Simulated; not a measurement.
**Geometry relaxation, with input and output: SiNH$_{6}$Cl**

- system: SiNH$_{6}$Cl
- method: RKS PBE0/def2-SVP

The input holds or restrains some coordinates. It belongs to a series of runs on one base structure; here: pulled along the bonds that form and break, towards end A. Figures and captions count atoms from 1; the log counts them from 0 in places.

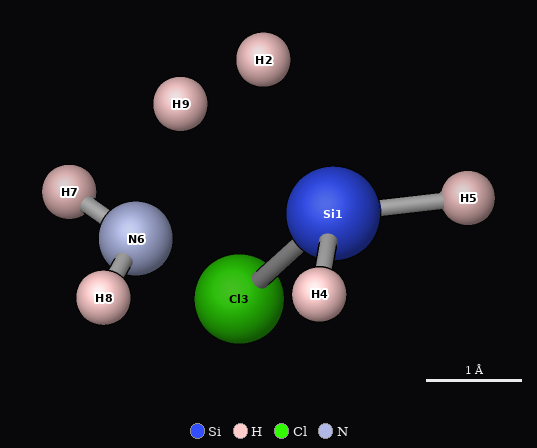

*The input geometry (ball-and-stick view, seen at a tilt; atoms are numbered from 1 in the order of the input).*

Bond lengths as drawn: Cl–Si 2.13 Å, H–N 1.06 Å and H–Si 1.46 Å.

**Input**
```yaml
crystal:
  periodic: [false, false, false]
  atoms:
    - { symbol: Si, position_ang: [0.0, 0.0, 0.0] }
    - { symbol: H, position_ang: [0.0, 0.0, 1.81] }
    - { symbol: Cl, position_ang: [2.0086, 0.0, -0.7093] }
    - { symbol: H, position_ang: [-0.6877, 1.1914, -0.4862] }
    - { symbol: H, position_ang: [-0.6877, -1.1914, -0.4862] }
    - { symbol: "N", position_ang: [1.1118, 1.6767, 0.6685] }
    - { symbol: H, position_ang: [1.9684, 1.5363, 1.2769] }
    - { symbol: H, position_ang: [0.8112, 2.6555, 0.3943] }
    - { symbol: H, position_ang: [0.5486, 0.8273, 1.7642] }
basis:
  gaussian: { orbitals: def2-SVP }
hamiltonian:
  xc: pbe0
relax:
  f_tol: 0.15
  max_steps: 25
  restrain:
    - { distance: [0, 5], at: 3.02, k: 30.0 }
    - { distance: [8, 1], at: 1.86, k: 30.0 }
    - { distance: [0, 1], at: 1.46, k: 30.0 }
    - { distance: [8, 5], at: 1.06, k: 30.0 }
output:
  orbitals: {}
```

Launch command:
```bash
dft run input.yaml --threads 1 --pin off --max-ram 2048MiB --backend cpu --events-out ev --progress --plain --runs-dir out
```

**Log**
```
The last accepted step is kept in [file] (removed where the run ends without a failure and the disk answers)
Engine: dft, aarch64-unknown-linux-gnu
Functional definition: PBE0
  parameter a = 0.25
  parameter kappa = 0.804
  parameter beta = 0.06672455060314922
  exchange = (1 - a)*pbe_x(kappa = kappa, mu = beta*pi^2/3) + a*exact_x
  correlation = pbe_c(beta = beta)
842 factors; integrals over basis functions are off by at most 3.3e-4 eV
mean field evaluation 1: about -21961.4064 eV, gradient 5.2e1 eV
mean field evaluation 2: about -21926.9564 eV, gradient 1.1e2 eV
mean field evaluation 4: about -21967.3502 eV, gradient 4.1e0 eV
mean field evaluation 8: about -21967.4146 eV, gradient 3.4e-1 eV
mean field evaluation 16: about -21967.4149 eV, gradient 1.9e-5 eV
mean field -21967.41492872 eV, -807.2876085816 hartree, gradient 1.9e-5 eV, S^2 0.000000; 0 other end points of the search recorded, 0 dependent functions left out
the calculation of the forces begins
reference -21967.41495265 eV, -807.2876094611 hartree; 22, 22 occupied and 58, 58 virtual orbitals, 842 factors
relax step   1: F+E_penalty+E_count = -21967.41492872 eV  Δ(F+E_penalty+E_count) = +0.000e0 eV  max|allowed force component| = 4.637e0 eV/Å  E_restraint = 28.10135198 eV  max|allowed force component, restraints' pulls added| = 3.135e1 eV/Å  Δτ_max = 0.0000 Å  (28 SCF iters, accepted)
  distance Si 0 - N 5 = 2.1200 Å
  distance H 8 - H 1 = 0.9937 Å
  distance Si 0 - H 1 = 1.8100 Å
  distance H 8 - N 5 = 1.4964 Å
these checks for a lower state are left out or cut short: starts, cluster_reference, orbital_swaps, neighbouring_geometries, increment
842 factors; integrals over basis functions are off by at most 3.2e-4 eV
mean field -21968.51668016 eV, -807.3280972003 hartree, gradient 1.5e-5 eV, S^2 0.000000; 0 other end points of the search recorded, 0 dependent functions left out
[... from here on the field's lines of each further geometry are left out, up to the last ...]
relax step   2: F+E_penalty+E_count = -21968.51668016 eV  Δ(F+E_penalty+E_count) = -1.102e0 eV  max|allowed force component| = 4.284e0 eV/Å  E_restraint = 13.37673080 eV  max|allowed force component, restraints' pulls added| = 2.186e1 eV/Å  Δτ_max = 0.1944 Å  (33 SCF iters, accepted)
relax step   3: F+E_penalty+E_count = -21969.57941921 eV  Δ(F+E_penalty+E_count) = -1.063e0 eV  max|allowed force component| = 4.978e0 eV/Å  E_restraint = 4.53914970 eV  max|allowed force component, restraints' pulls added| = 1.046e1 eV/Å  Δτ_max = 0.1948 Å  (28 SCF iters, accepted)
relax step   4: F+E_penalty+E_count = -21970.61144483 eV  Δ(F+E_penalty+E_count) = -1.032e0 eV  max|allowed force component| = 3.589e0 eV/Å  E_restraint = 0.95180142 eV  max|allowed force component, restraints' pulls added| = 4.916e0 eV/Å  Δτ_max = 0.1948 Å  (27 SCF iters, accepted)
relax step   5: F+E_penalty+E_count = -21971.41047776 eV  Δ(F+E_penalty+E_count) = -7.990e-1 eV  max|allowed force component| = 1.749e0 eV/Å  E_restraint = 0.09135274 eV  max|allowed force component, restraints' pulls added| = 2.335e0 eV/Å  Δτ_max = 0.1947 Å  (27 SCF iters, accepted)
relax step   6: F+E_penalty+E_count = -21971.86157456 eV  Δ(F+E_penalty+E_count) = -4.511e-1 eV  max|allowed force component| = 9.153e-1 eV/Å  E_restraint = 0.02225755 eV  max|allowed force component, restraints' pulls added| = 8.893e-1 eV/Å  Δτ_max = 0.2000 Å  (27 SCF iters, accepted)
relax step   7: F+E_penalty+E_count = -21971.90969266 eV  Δ(F+E_penalty+E_count) = -4.812e-2 eV  max|allowed force component| = 7.251e-1 eV/Å  E_restraint = 0.03137745 eV  max|allowed force component, restraints' pulls added| = 8.019e-1 eV/Å  Δτ_max = 0.1902 Å  (27 SCF iters, accepted)
relax step   8: F+E_penalty+E_count = -21971.90785837 eV  Δ(F+E_penalty+E_count) = +1.834e-3 eV  max|allowed force component| = 1.005e0 eV/Å  E_restraint = 0.00966964 eV  max|allowed force component, restraints' pulls added| = 8.446e-1 eV/Å  Δτ_max = 0.1155 Å  (26 SCF iters, accepted)
the calculation of the forces begins
reference -21971.93378977 eV, -807.4536736626 hartree; 22, 22 occupied and 58, 58 virtual orbitals, 842 factors
relax step   9: F+E_penalty+E_count = -21971.93376648 eV  Δ(F+E_penalty+E_count) = -2.591e-2 eV  max|allowed force component| = 7.148e-1 eV/Å  E_restraint = 0.01554603 eV  max|allowed force component, restraints' pulls added| = 5.682e-2 eV/Å  Δτ_max = 0.0768 Å  (27 SCF iters, accepted)
```

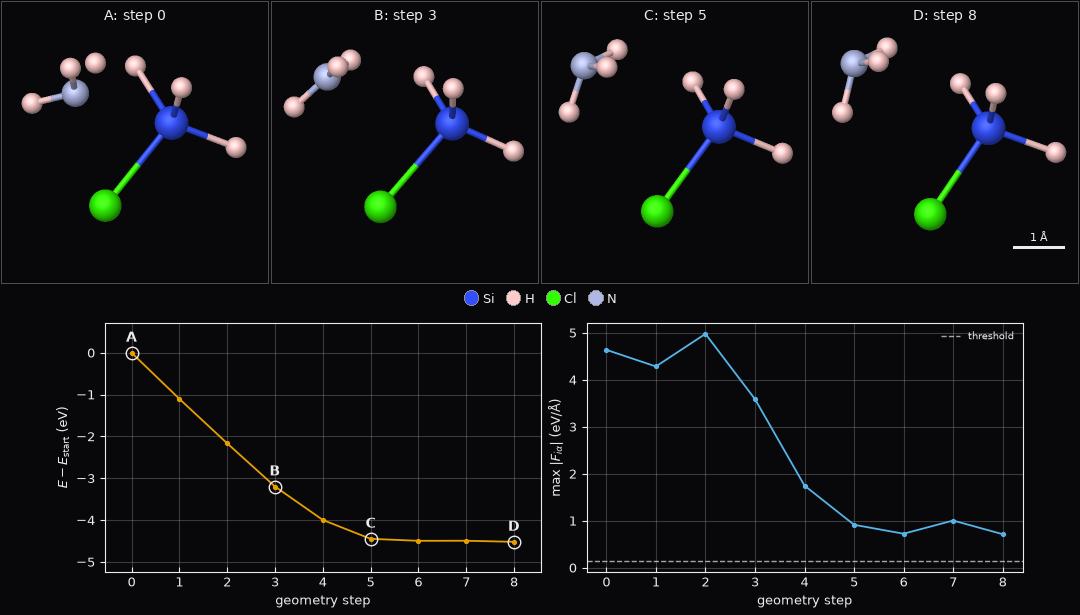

*Frames of the restrained relaxation (ball-and-stick view, seen at a tilt) above the curves, on which the letters mark them (the first geometry is step 0 here and step 1 in the log).*

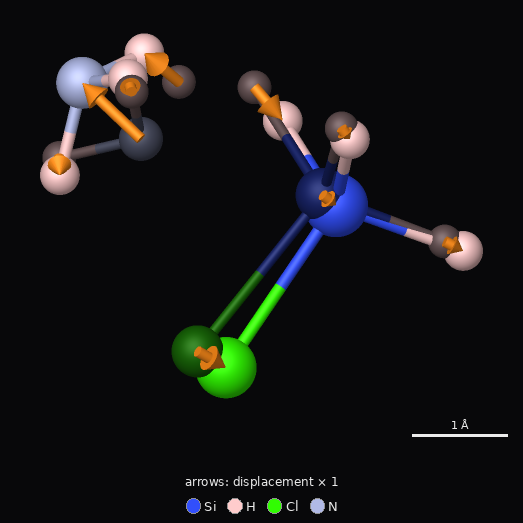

*Start (faint) and end (solid) with the displacements as orange arrows, at true length (ball-and-stick view, seen at a tilt). The two geometries are laid on each other by the best rigid fit.*

N6 moves most after the best rigid fit: 0.87 Å. Largest moves by element: N 0.87 Å, H 0.63 Å, Cl 0.40 Å, Si 0.20 Å. Among the contacts that change: N6–H9 1.496 → 1.034 Å, Si1–H2 1.810 → 1.470 Å, Si1–Cl3 2.130 → 2.076 Å, N6–H7 1.060 → 1.016 Å. New bonds form: N6–H9 (1.50 → 1.03 Å). Among the angles that change: H7–N6–H8 120.0° → 107.8°, Cl3–Si1–H5 109.5° → 105.3°, H2–Si1–H4 109.5° → 111.7°. Over 8 geometry steps the energy falls by 4.519 eV. The largest force component goes from 4.6 to 0.71 eV/Å. (Atoms are counted from 1 in the order of the input.)

```
  distance Si 0 - N 5 = 3.0337 Å
  distance H 8 - H 1 = 1.8669 Å
  distance Si 0 - H 1 = 1.4700 Å
  distance H 8 - N 5 = 1.0335 Å
842 factors; integrals over basis functions are off by at most 8.2e-4 eV
mean field -21971.93376648 eV, -807.4536728064 hartree, gradient 6.7e-6 eV, S^2 0.000000; 1 other end points of the search recorded, 0 dependent functions left out
the calculation of the forces begins
reference -21971.93378977 eV, -807.4536736626 hartree; 22, 22 occupied and 58, 58 virtual orbitals, 842 factors
Total energy: -21971.93378977 eV, -807.4536736626 hartree
Atom 0 at    -0.045193    -0.191221    -0.044109 Å, force    -0.123264    -0.321598    -0.510149 eV/Å
Atom 1 at    -0.039599    -0.232664     1.425303 Å, force    -0.079542    -0.206175     0.265491 eV/Å
Atom 2 at     1.881368    -0.389838    -0.791432 Å, force    -0.007840     0.007018     0.013949 eV/Å
Atom 3 at    -0.681396     1.049478    -0.556838 Å, force    -0.009977    -0.003183    -0.014730 eV/Å
Atom 4 at    -0.792885    -1.372573    -0.561944 Å, force    -0.026470     0.015339     0.005066 eV/Å
Atom 5 at     1.275655     2.144926     1.370496 Å, force    -0.332398    -0.192166     0.524367 eV/Å
Atom 6 at     2.055431     1.621022     0.982851 Å, force    -0.002030    -0.018183    -0.007015 eV/Å
Atom 7 at     0.792136     2.598150     0.600615 Å, force    -0.011826     0.004165     0.005706 eV/Å
Atom 8 at     0.627681     1.468521     1.807257 Å, force     0.593346     0.714782    -0.282685 eV/Å
Dipole moment:    -0.327201    -0.112200    -0.071652 e Å
```

**Trajectory as extended XYZ (Å, eV, eV/Å), 9 frames, from step=1 to step=9**
```
9
Properties=species:S:1:pos:R:3:forces:R:3 step=1 energy=-21967.41493
Si    0.0000    0.0000    0.0000    2.9247   2.5003   0.9721
H     0.0000    0.0000    1.8100   -0.5891  -1.1952  -1.0265
Cl    2.0086    0.0000   -0.7093    0.3813  -3.3482  -2.0198
H    -0.6877    1.1914   -0.4862   -1.2096  -0.0966  -0.3243
H    -0.6877   -1.1914   -0.4862   -0.1689  -0.9082   0.1585
N     1.1118    1.6767    0.6685   -1.3308   0.7478   4.6373
H     1.9684    1.5363    1.2769   -0.5302   1.1149  -1.7124
H     0.8112    2.6555    0.3943    0.6604  -1.0973   1.2117
H     0.5486    0.8273    1.7642   -0.1377   2.2826  -1.8966
9
Properties=species:S:1:pos:R:3:forces:R:3 step=2 energy=-21968.51668
Si   -0.0507   -0.0875    0.0216    2.9319   3.3261   1.5691
H    -0.0783   -0.1210    1.7369   -0.3755  -0.7794  -1.9358
Cl    2.0011   -0.0291   -0.7215   -0.6466  -2.4527  -1.0468
H    -0.6946    1.1795   -0.4850   -0.5460  -0.7485   0.1023
H    -0.6976   -1.2140   -0.4898   -0.8337  -1.9615  -0.6554
N     1.1453    1.7625    0.7815   -2.7292  -2.5616   4.2842
H     1.9898    1.5521    1.2793    1.6526   1.4429  -0.8293
H     0.8191    2.6655    0.4073    0.4129  -0.1818   1.4364
H     0.6389    0.9878    1.7019    0.1336   3.9164  -2.9247
9
Properties=species:S:1:pos:R:3:forces:R:3 step=3 energy=-21969.57942
Si   -0.1090   -0.1881    0.0393    3.4605   4.9779   1.4645
H    -0.1349   -0.2172    1.6447   -0.2491  -0.5733  -1.5872
Cl    1.9826   -0.0520   -0.7252   -1.3205  -1.9116  -0.4026
H    -0.6944    1.1626   -0.4790   -0.1935  -1.3632   0.3581
H    -0.7167   -1.2519   -0.5082   -1.5608  -3.1285  -1.4454
N     1.1790    1.8373    0.9038   -3.3333  -2.1375   3.0133
H     2.0343    1.5724    1.2778    3.1913   1.1804  -0.5410
H     0.8229    2.6704    0.4277    0.5103  -0.3628   1.1809
H     0.7094    1.1622    1.6513   -0.5048   3.3186  -2.0406
9
Properties=species:S:1:pos:R:3:forces:R:3 step=4 energy=-21970.61144
Si   -0.1450   -0.2414    0.0356    2.7975   3.5894  -0.0568
H    -0.1646   -0.2861    1.5459   -0.1159  -0.3678  -0.4290
Cl    1.9443   -0.0977   -0.7295   -1.5428  -1.2746   0.0921
H    -0.6968    1.1176   -0.4670   -0.1670  -1.1986   0.3203
H    -0.7604   -1.3369   -0.5511   -0.9605  -1.9245  -0.9299
N     1.2105    1.9656    1.0469    0.1893  -1.8970   2.8800
H     2.1343    1.6058    1.2607    0.5482   1.4163  -1.3486
H     0.8386    2.6736    0.4462    0.2776   0.0346   0.0375
H     0.7123    1.2952    1.6444   -1.0263   1.6220  -0.5657
9
Properties=species:S:1:pos:R:3:forces:R:3 step=5 energy=-21971.41048
Si   -0.1346   -0.2358    0.0062    1.7060   1.2134  -0.5308
H    -0.1677   -0.3100    1.4904   -0.0292  -0.2552   0.0071
Cl    1.9048   -0.1501   -0.7340   -1.1881  -0.7342   0.1920
H    -0.7081    1.0685   -0.4558   -0.2808  -0.4011   0.0336
H    -0.7870   -1.3923   -0.5796   -0.2862  -0.5941  -0.3211
N     1.2558    2.0745    1.2019   -0.5266  -0.5744   1.7491
H     2.1779    1.6397    1.2020   -0.1531   0.8281  -0.9758
H     0.8653    2.6520    0.4440    0.6910  -0.9907   0.5070
H     0.6667    1.3492    1.6572    0.0671   1.5083  -0.6611
9
Properties=species:S:1:pos:R:3:forces:R:3 step=6 energy=-21971.86157
Si   -0.0695   -0.1453   -0.0664    0.1431  -0.4220  -0.0897
H    -0.1022   -0.2170    1.4091   -0.0022  -0.0564   0.1613
Cl    1.8954   -0.2733   -0.7815   -0.3772   0.0505   0.0008
H    -0.8591    1.0105   -0.5734    0.2286   0.0745  -0.0505
H    -0.7191   -1.3905   -0.5152   -0.1510  -0.2224  -0.2768
N     1.2944    2.1221    1.3485   -0.2087  -0.3825   0.9153
H     2.1116    1.5768    1.0914    0.0266   0.1904  -0.2542
H     0.8793    2.5614    0.5354   -0.0122  -0.0979  -0.0885
H     0.6424    1.4509    1.7843    0.3530   0.8659  -0.3176
9
Properties=species:S:1:pos:R:3:forces:R:3 step=7 energy=-21971.90969
Si   -0.0476   -0.1734   -0.0605   -0.3280  -0.2961  -0.3870
H    -0.0442   -0.1773    1.4096   -0.0708  -0.2111   0.2448
Cl    1.8862   -0.3040   -0.7972    0.0402  -0.0190  -0.0885
H    -0.7735    1.0198   -0.5951    0.1557  -0.0987   0.0212
H    -0.7281   -1.4131   -0.5329   -0.0344   0.0387  -0.0447
N     1.3107    2.1283    1.3861    0.4195  -0.7035  -0.1350
H     2.0117    1.4815    0.9606   -0.7075   0.7251   0.5318
H     0.8501    2.5964    0.6061    0.0001   0.0059   0.1118
H     0.6080    1.5376    1.8554    0.5251   0.5587  -0.2545
9
Properties=species:S:1:pos:R:3:forces:R:3 step=8 energy=-21971.90786
Si   -0.0531   -0.1869   -0.0346   -0.2677  -0.5557  -0.5644
H    -0.0751   -0.2269    1.4381   -0.0241  -0.1852   0.2039
Cl    1.8714   -0.3275   -0.7949    0.0502  -0.0297   0.0147
H    -0.7324    1.0188   -0.5651   -0.0192   0.0826  -0.0003
H    -0.7578   -1.4057   -0.5567    0.0455   0.1624   0.0819
N     1.2953    2.1376    1.3770   -0.1729  -0.7706   0.4141
H     2.0680    1.5798    0.9829   -0.4913   0.3317   0.2525
H     0.8577    2.6377    0.6069   -0.0360  -0.0409   0.0306
H     0.5993    1.4690    1.7787    0.9154   1.0054  -0.4329
9
Properties=species:S:1:pos:R:3:forces:R:3 step=9 energy=-21971.93377
Si   -0.0452   -0.1912   -0.0441   -0.1233  -0.3216  -0.5101
H    -0.0396   -0.2327    1.4253   -0.0795  -0.2062   0.2655
Cl    1.8814   -0.3898   -0.7914   -0.0078   0.0070   0.0139
H    -0.6814    1.0495   -0.5568   -0.0100  -0.0032  -0.0147
H    -0.7929   -1.3726   -0.5619   -0.0265   0.0153   0.0051
N     1.2757    2.1449    1.3705   -0.3324  -0.1922   0.5244
H     2.0554    1.6210    0.9829   -0.0020  -0.0182  -0.0070
H     0.7921    2.5981    0.6006   -0.0118   0.0042   0.0057
H     0.6277    1.4685    1.8073    0.5933   0.7148  -0.2827
```

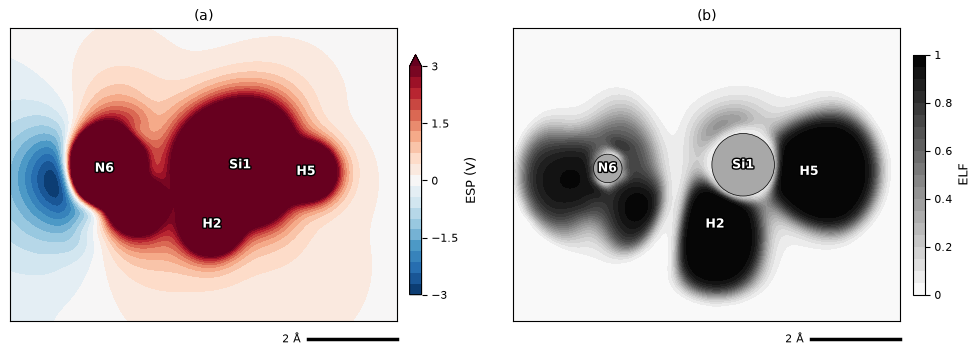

*(a) electrostatic potential; (b) electron localisation function on the plane of atoms H2, Si1 and H5. Grey discs, where drawn, cover atomic cores.*

Atoms in the plane: Si, H and N. Si1···N6 (3.03 Å): the ELF is only about 0.05 between them. Si–H (1.47 Å): the ELF climbs to about 1 towards the hydrogen, as it does in any bond to H.

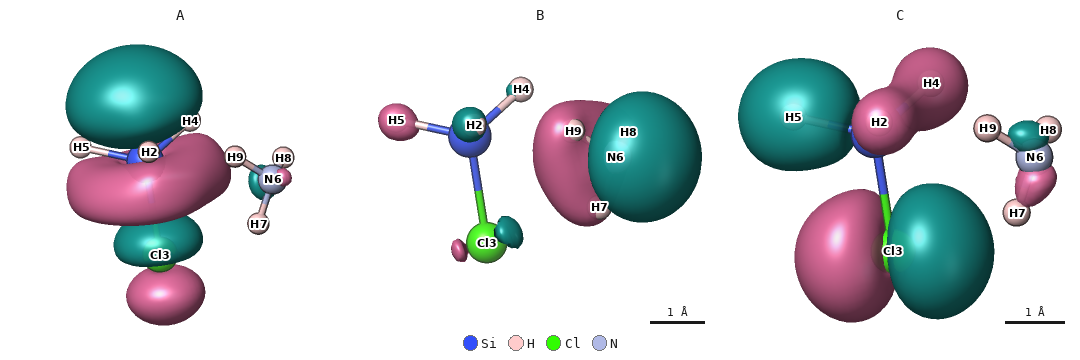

*Three frontier orbitals at ±0.1 Å⁻³ᐟ² (teal and pink are the two phases).*

C is the HOMO−1 (−8.98 eV). B is the HOMO (−7.35 eV). A is the LUMO (0.09 eV). It lies mainly on Si1 (55 %) and Cl3 (20 %). The HOMO–LUMO gap is 7.44 eV between the orbital energies.

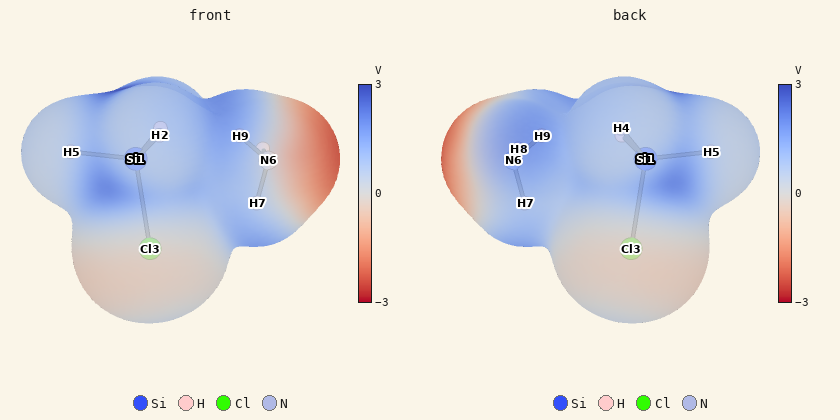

*The electrostatic potential painted on the density surface at 0.004 e/bohr³, seen at a tilt and from behind; the colour scale runs from red (negative) to blue (positive).*

**Summary**

```json
{"quantity": "outcome", "value": "converged under the restraints of the input"}
{"quantity": "total energy", "value": "−21971.9338 eV"}
{"quantity": "mean-field energy", "value": "−21971.9338 eV"}
{"quantity": "largest force (length of the vector) at the end, held atoms and coordinates included", "value": "0.971 eV/Å"}
{"quantity": "hardware", "value": "1 thread of Arm Neoverse V1, 24 GiB of memory available, shared host"}
{"quantity": "wall time", "value": "33 s"}
{"quantity": "peak memory", "value": "0.15 GiB"}
```
